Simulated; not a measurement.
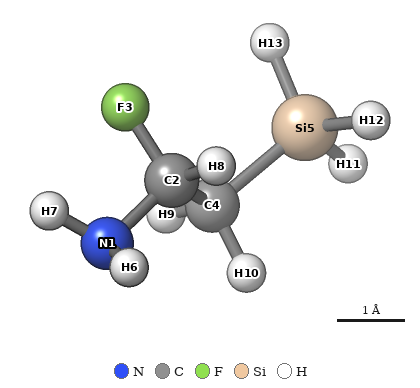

The starting structure (ball-and-stick view, seen at a tilt; atoms are numbered from 1 in the order of the input). Bond lengths as drawn: C–C 1.50 Å, C–F 1.33 Å, C–H 1.04 to 1.16 Å, C–N 1.44 Å, C–Si 1.91 Å, H–N 1.03 to 1.09 Å and H–Si 1.43 to 1.48 Å.

# Geometry relaxation, with input and output: C2H8FNSi (part 1 of 2)

C2H8FNSi, SMILES NC(F)C[SiH3], computed with RKS PBE0-D4/def2-SVP.

It belongs to a series of runs on one base structure; here: end point B relaxed. Figures and captions count atoms from 1; the log counts them from 0 in places.

## Output
```
The last accepted step is kept in [file] (removed where the run ends without a failure and the disk answers)
Engine: dft, x86_64-unknown-linux-gnu
Functional definition: PBE0
  parameter a = 0.25
  parameter kappa = 0.804
  parameter beta = 0.06672455060314922
  exchange = (1 - a)*pbe_x(kappa = kappa, mu = beta*pi^2/3) + a*exact_x
  correlation = pbe_c(beta = beta)
1245 factors; integrals over basis functions are off by at most 3.4e-4 eV
mean field evaluation 1: about -14264.5325 eV, gradient 5.3e1 eV
mean field evaluation 2: about -14261.4829 eV, gradient 6.3e1 eV
mean field evaluation 4: about -14270.5763 eV, gradient 2.4e0 eV
mean field evaluation 8: about -14270.6172 eV, gradient 7.8e-2 eV
mean field evaluation 16: about -14270.6172 eV, gradient 1.6e-5 eV
mean field -14270.61718384 eV, -524.4355085344 hartree, gradient 1.6e-5 eV, S^2 0.000000; 0 other end points of the search recorded, 0 dependent functions left out
the calculation of the forces begins
reference -14270.61721266 eV, -524.4355095936 hartree; 25, 25 occupied and 89, 89 virtual orbitals, 1245 factors
relax step   1: F+E_penalty+E_count = -14270.82112101 eV  Δ(F+E_penalty+E_count) = +0.000e0 eV  max|allowed force component| = 4.356e0 eV/Å  Δτ_max = 0.0000 Å  (26 SCF iters, accepted)
these checks for a lower state are left out or cut short: starts, cluster_reference, orbital_swaps, neighbouring_geometries, increment
1245 factors; integrals over basis functions are off by at most 3.7e-4 eV
mean field -14271.10937654 eV, -524.4535962825 hartree, gradient 2.2e-5 eV, S^2 0.000000; 0 other end points of the search recorded, 0 dependent functions left out
the calculation of the forces begins
reference -14271.10940528 eV, -524.4535973385 hartree; 25, 25 occupied and 89, 89 virtual orbitals, 1245 factors
relax step   2: F+E_penalty+E_count = -14271.31254528 eV  Δ(F+E_penalty+E_count) = -4.914e-1 eV  max|allowed force component| = 1.032e0 eV/Å  Δτ_max = 0.0813 Å  (28 SCF iters, accepted)
these checks for a lower state are left out or cut short: starts, cluster_reference, orbital_swaps, neighbouring_geometries, increment
1245 factors; integrals over basis functions are off by at most 3.9e-4 eV
mean field -14271.16026891 eV, -524.4554665424 hartree, gradient 1.5e-5 eV, S^2 0.000000; 0 other end points of the search recorded, 0 dependent functions left out
the calculation of the forces begins
reference -14271.16029737 eV, -524.4554675884 hartree; 25, 25 occupied and 89, 89 virtual orbitals, 1245 factors
relax step   3: F+E_penalty+E_count = -14271.36352055 eV  Δ(F+E_penalty+E_count) = -5.098e-2 eV  max|allowed force component| = 2.497e-1 eV/Å  Δτ_max = 0.0643 Å  (28 SCF iters, accepted)
these checks for a lower state are left out or cut short: starts, cluster_reference, orbital_swaps, neighbouring_geometries, increment
1245 factors; integrals over basis functions are off by at most 4.0e-4 eV
mean field evaluation 32: about -14271.1856 eV, gradient 3.1e-1 eV
mean field -14271.21741457 eV, -524.4575666068 hartree, gradient 8.6e-6 eV, S^2 0.000000; 0 other end points of the search recorded, 0 dependent functions left out
the calculation of the forces begins
reference -14271.21744305 eV, -524.4575676535 hartree; 25, 25 occupied and 89, 89 virtual orbitals, 1245 factors
relax step   4: F+E_penalty+E_count = -14271.42037611 eV  Δ(F+E_penalty+E_count) = -5.686e-2 eV  max|allowed force component| = 4.841e-1 eV/Å  Δτ_max = 0.2000 Å  (28 SCF iters, accepted)
these checks for a lower state are left out or cut short: starts, cluster_reference, orbital_swaps, neighbouring_geometries, increment
1245 factors; integrals over basis functions are off by at most 4.1e-4 eV
mean field -14271.26947507 eV, -524.4594797948 hartree, gradient 5.8e-6 eV, S^2 0.000000; 0 other end points of the search recorded, 0 dependent functions left out
the calculation of the forces begins
reference -14271.26950379 eV, -524.4594808504 hartree; 25, 25 occupied and 89, 89 virtual orbitals, 1245 factors
relax step   5: F+E_penalty+E_count = -14271.47267514 eV  Δ(F+E_penalty+E_count) = -5.230e-2 eV  max|allowed force component| = 1.376e0 eV/Å  Δτ_max = 0.1950 Å  (27 SCF iters, accepted)
these checks for a lower state are left out or cut short: starts, cluster_reference, orbital_swaps, neighbouring_geometries, increment
1245 factors; integrals over basis functions are off by at most 4.1e-4 eV
mean field -14271.41365809 eV, -524.4647784232 hartree, gradient 2.3e-5 eV, S^2 0.000000; 0 other end points of the search recorded, 0 dependent functions left out
the calculation of the forces begins
reference -14271.41368672 eV, -524.4647794754 hartree; 25, 25 occupied and 89, 89 virtual orbitals, 1245 factors
relax step   6: F+E_penalty+E_count = -14271.61781522 eV  Δ(F+E_penalty+E_count) = -1.451e-1 eV  max|allowed force component| = 6.493e-1 eV/Å  Δτ_max = 0.2000 Å  (27 SCF iters, accepted)
these checks for a lower state are left out or cut short: starts, cluster_reference, orbital_swaps, neighbouring_geometries, increment
1245 factors; integrals over basis functions are off by at most 4.1e-4 eV
mean field -14271.47121854 eV, -524.4668937307 hartree, gradient 2.0e-5 eV, S^2 0.000000; 0 other end points of the search recorded, 0 dependent functions left out
the calculation of the forces begins
reference -14271.47124709 eV, -524.4668947800 hartree; 25, 25 occupied and 89, 89 virtual orbitals, 1245 factors
relax step   7: F+E_penalty+E_count = -14271.67547234 eV  Δ(F+E_penalty+E_count) = -5.766e-2 eV  max|allowed force component| = 2.045e-1 eV/Å  Δτ_max = 0.1999 Å  (27 SCF iters, accepted)
these checks for a lower state are left out or cut short: starts, cluster_reference, orbital_swaps, neighbouring_geometries, increment
1245 factors; integrals over basis functions are off by at most 4.1e-4 eV
mean field evaluation 64: about -14271.4853 eV, gradient 1.0e-5 eV
mean field -14271.48532539 eV, -524.4674121479 hartree, gradient 1.0e-5 eV, S^2 0.000000; 0 other end points of the search recorded, 0 dependent functions left out
the calculation of the forces begins
reference -14271.48535396 eV, -524.4674131980 hartree; 25, 25 occupied and 89, 89 virtual orbitals, 1245 factors
relax step   8: F+E_penalty+E_count = -14271.69041381 eV  Δ(F+E_penalty+E_count) = -1.494e-2 eV  max|allowed force component| = 3.437e-1 eV/Å  Δτ_max = 0.1582 Å  (27 SCF iters, accepted)
these checks for a lower state are left out or cut short: starts, cluster_reference, orbital_swaps, neighbouring_geometries, increment
1245 factors; integrals over basis functions are off by at most 4.1e-4 eV
mean field -14271.49347603 eV, -524.4677116785 hartree, gradient 1.5e-5 eV, S^2 0.000000; 0 other end points of the search recorded, 0 dependent functions left out
the calculation of the forces begins
reference -14271.49350457 eV, -524.4677127271 hartree; 25, 25 occupied and 89, 89 virtual orbitals, 1245 factors
relax step   9: F+E_penalty+E_count = -14271.69889507 eV  Δ(F+E_penalty+E_count) = -8.481e-3 eV  max|allowed force component| = 2.121e-1 eV/Å  Δτ_max = 0.0487 Å  (28 SCF iters, accepted)
these checks for a lower state are left out or cut short: starts, cluster_reference, orbital_swaps, neighbouring_geometries, increment
1245 factors; integrals over basis functions are off by at most 4.1e-4 eV
mean field -14271.49563620 eV, -524.4677910630 hartree, gradient 1.5e-5 eV, S^2 0.000000; 0 other end points of the search recorded, 0 dependent functions left out
the calculation of the forces begins
reference -14271.49566471 eV, -524.4677921110 hartree; 25, 25 occupied and 89, 89 virtual orbitals, 1245 factors
relax step  10: F+E_penalty+E_count = -14271.70119284 eV  Δ(F+E_penalty+E_count) = -2.298e-3 eV  max|allowed force component| = 3.649e-2 eV/Å  Δτ_max = 0.0161 Å  (29 SCF iters, accepted)
these checks for a lower state are left out or cut short: starts, cluster_reference, orbital_swaps, neighbouring_geometries, increment
1245 factors; integrals over basis functions are off by at most 4.1e-4 eV
mean field -14271.49574307 eV, -524.4677949905 hartree, gradient 1.5e-5 eV, S^2 0.000000; 0 other end points of the search recorded, 0 dependent functions left out
the calculation of the forces begins
reference -14271.49577158 eV, -524.4677960382 hartree; 25, 25 occupied and 89, 89 virtual orbitals, 1245 factors
relax step  11: F+E_penalty+E_count = -14271.70137790 eV  Δ(F+E_penalty+E_count) = -1.851e-4 eV  max|allowed force component| = 1.086e-2 eV/Å  Δτ_max = 0.0070 Å  (22 SCF iters, accepted)
1245 factors; integrals over basis functions are off by at most 4.1e-4 eV
mean field evaluation 96: about -14271.4957 eV, gradient 2.6e-2 eV
```

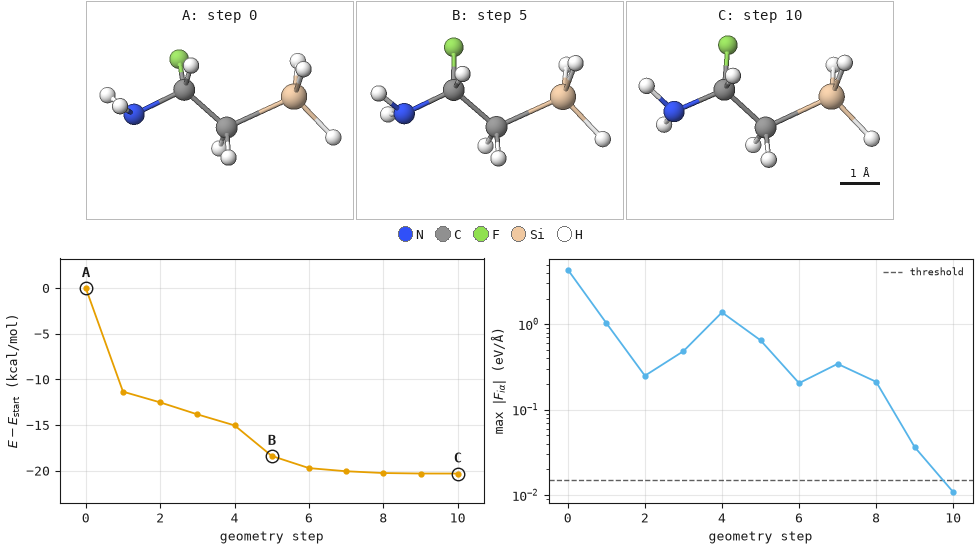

Frames of the relaxation (ball-and-stick view, seen on its broad side) above the curves, on which the letters mark them (the first geometry is step 0 here and step 1 in the log).

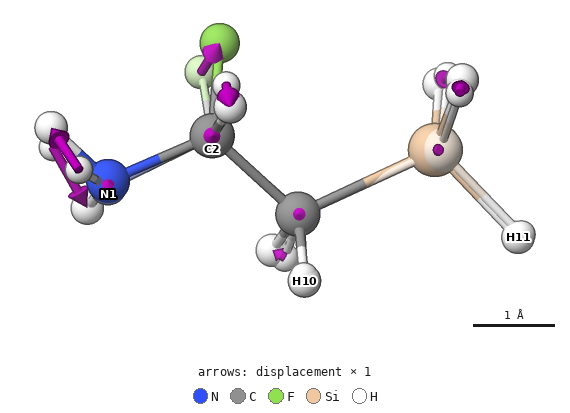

Start (faint) and end (solid) with the displacements as pink arrows, at true length (ball-and-stick view, seen on its broad side). The two geometries are laid on each other by the best rigid fit. Over 10 geometry steps the energy falls by 20.3 kcal/mol. The largest force component goes from 4.4 to 0.011 eV/Å. The atom that moves furthest after the best rigid fit is H7 (0.90 Å). Largest moves by element: H 0.90 Å, F 0.66 Å, C 0.25 Å, N 0.12 Å, Si 0.12 Å. Distances before and after: C2–F3 1.331 → 1.410 Å, N1–H6 1.091 → 1.016 Å, C4–H9 1.039 → 1.105 Å, Si5–H13 1.425 → 1.491 Å. Among the angles that change: N1–C2–F3 104.4° → 112.3°, H6–N1–H7 102.9° → 108.9°, C4–C2–H8 116.2° → 110.8°. (Atoms are counted from 1 in the order of the input.)

```
mean field -14271.49574307 eV, -524.4677949905 hartree, gradient 1.5e-5 eV, S^2 0.000000; 1 other end points of the search recorded, 0 dependent functions left out
the calculation of the forces begins
reference -14271.49577158 eV, -524.4677960382 hartree; 25, 25 occupied and 89, 89 virtual orbitals, 1245 factors
Total energy: -14271.70140641 eV, -524.4753529789 hartree
Atom 0 at     0.611529     0.679007     2.047573 Å, force     0.001507     0.006061    -0.005795 eV/Å
Atom 1 at     0.184221    -0.244405     1.076506 Å, force     0.002271     0.007892     0.010862 eV/Å
Atom 2 at     1.174835    -1.201527     0.777263 Å, force     0.002910    -0.009160    -0.005734 eV/Å
Atom 3 at    -0.205970     0.419806    -0.227292 Å, force    -0.006987     0.001184    -0.000500 eV/Å
Atom 4 at    -0.523197    -0.802009    -1.637564 Å, force     0.008882     0.003165    -0.001562 eV/Å
Atom 5 at     0.871604     0.224269     2.918647 Å, force     0.002279     0.000007     0.001972 eV/Å
Atom 6 at     1.397090     1.236829     1.719780 Å, force    -0.004877    -0.006956     0.002178 eV/Å
Atom 7 at    -0.659336    -0.826680     1.486672 Å, force    -0.003429    -0.000802     0.000577 eV/Å
Atom 8 at     0.600312     1.106080    -0.542251 Å, force     0.000365     0.001854    -0.002989 eV/Å
Atom 9 at    -1.101011     1.040397    -0.064529 Å, force     0.000706    -0.000276     0.001865 eV/Å
Atom 10 at    -1.241364    -0.089976    -2.740276 Å, force    -0.002912    -0.003620    -0.000487 eV/Å
Atom 11 at    -1.386853    -1.923712    -1.155471 Å, force    -0.000012     0.001457    -0.001781 eV/Å
Atom 12 at     0.745910    -1.359060    -2.187848 Å, force    -0.000703    -0.000805     0.001394 eV/Å
Dipole moment:     0.024329     0.258737     0.218621 e Å
```

## Trajectory as extended XYZ (Å, eV, eV/Å), 11 frames, from step=1 to step=11
```
13
Properties=species:S:1:pos:R:3:forces:R:3 step=1 energy=-14270.82112
N     0.6756    0.7598    1.9841   -1.6294  -0.0823   3.0248
C     0.3959   -0.1992    0.9465    1.0840   2.3546  -0.0259
F     1.5870   -0.7049    0.6338    2.2249  -1.6567  -0.8117
C    -0.1205    0.4343   -0.3122   -4.3558  -1.2772   0.9138
Si   -0.6379   -0.8352   -1.6373   -0.3523   0.9399   0.8414
H     0.0666    0.4929    2.8485    1.3879   0.8454  -1.9113
H     1.6377    0.6171    2.3276   -0.4492   0.0144  -0.3970
H    -0.1829   -0.9863    1.3427   -1.5183  -1.4040   0.2903
H     0.5216    1.1513   -0.7023    1.7403   1.6485  -0.6549
H    -1.1007    0.9850   -0.0328    1.2874  -0.5958  -0.4257
H    -1.2923   -0.1361   -2.7453   -0.2884   0.2568  -0.4542
H    -1.5917   -1.7982   -1.0507   -0.2153  -0.2581   0.1579
H     0.5094   -1.5215   -2.1314    1.0844  -0.7856  -0.5475
```

The PBE0-D4/def2-SVP relaxation behind this (13 atoms in its input) needed 82 s (wall time) on 2 threads of Intel Xeon at 2.5 GHz (Skylake/Cascade Lake), with a peak memory of 0.27 GiB. The command was `dft run input.yaml --threads 2 --pin off --max-ram 3072MiB --backend cpu --events-out ev --progress --plain --runs-dir out`. The host was shared, and the program was a development build.
